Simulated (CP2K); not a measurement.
# C 1s spectrum of 1,4-difluorobenzene

1,4-difluorobenzene (C₆H₄F₂) as a free molecule: its C 1s excitations, computed by linear-response time-dependent DFT in CP2K (PBE with 45 % exact exchange, aug-cc-pVDZ basis) at a relaxed geometry; the core level is corrected by the GW2X method. Each line is drawn as a Gaussian of 0.5 eV full width. Dashed lines mark the ionisation thresholds.

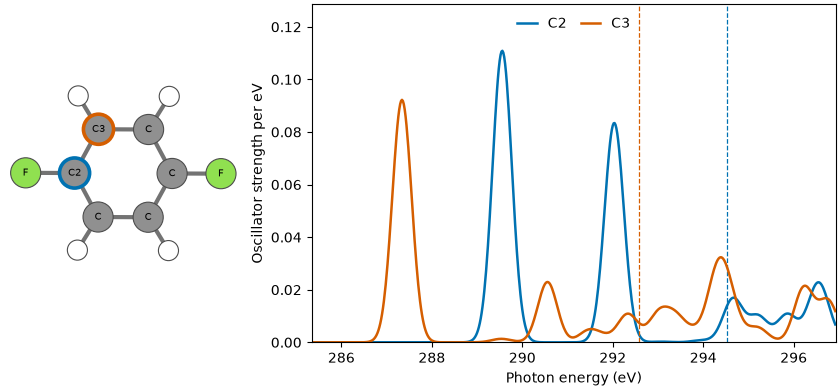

## Questions

1. Which C atom has its first maximum at the lowest photon energy?
2. How far apart are the first maxima of C3 and C2?

## Answers

1. C3 (bonded to two C and H), at 287.3 eV.
2. 2.2 eV.

The level of C2 is the deepest: its ionisation energy, 294.5 eV, exceeds that of C3 by 1.9 eV. C2 and C3 stand for several atoms each with the same bonds; the curves are for one atom. C 1s lines computed in this way lie anywhere from about right to 2.5 eV too high, depending on the molecule; vibrations are left out. Above the threshold the continuum is cut into single lines by the finite basis, so their positions mean little.

Cost of the run (CP2K, core-level spectrum, PBEh(45%), all-electron, C6H4F2, 12 atoms, basis aug-cc-pVDZ): 33 s of wall time on 2 threads of Arm Neoverse V2, shared host.
